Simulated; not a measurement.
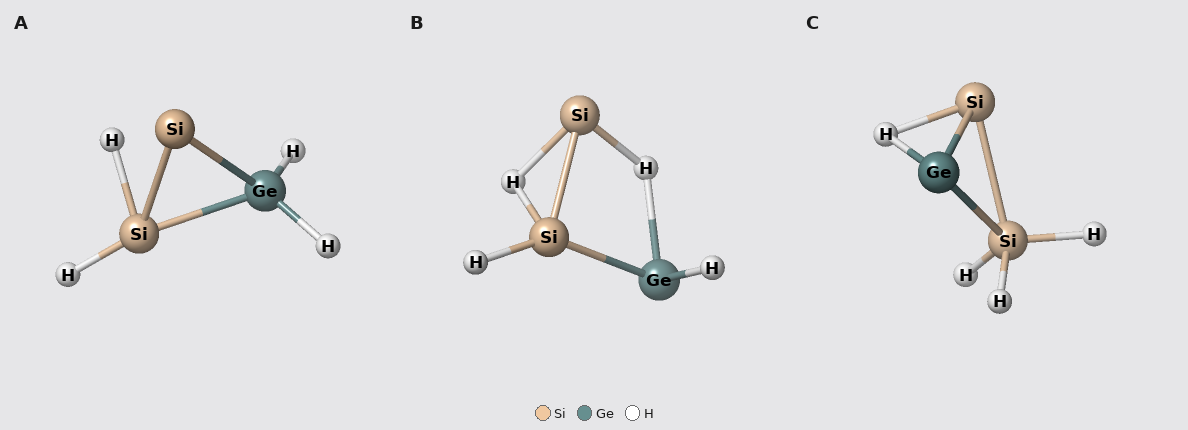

3 stationary structures of one formula. Geometries: PBE0-D4/def2-TZVP. Electronic energies: RHF-CCSD(T) (frozen core)/def2-TZVPP, without zero-point energy. No frequency run is at hand to confirm each as a minimum. Each is one conformer, not always the lowest.

**Which structure is the most stable?**

C is lowest (C1); A lies 15.0 kcal/mol above it (C1), B lies 23.7 kcal/mol above it (C1).

Time and hardware: 3 timed runs behind this (CCSD(T)/def2-TZVPP; inputs of 7 atoms) took 58 to 59 s of wall time each, on 2 threads of Arm Neoverse V2. The hosts were shared, and the program was a development build.
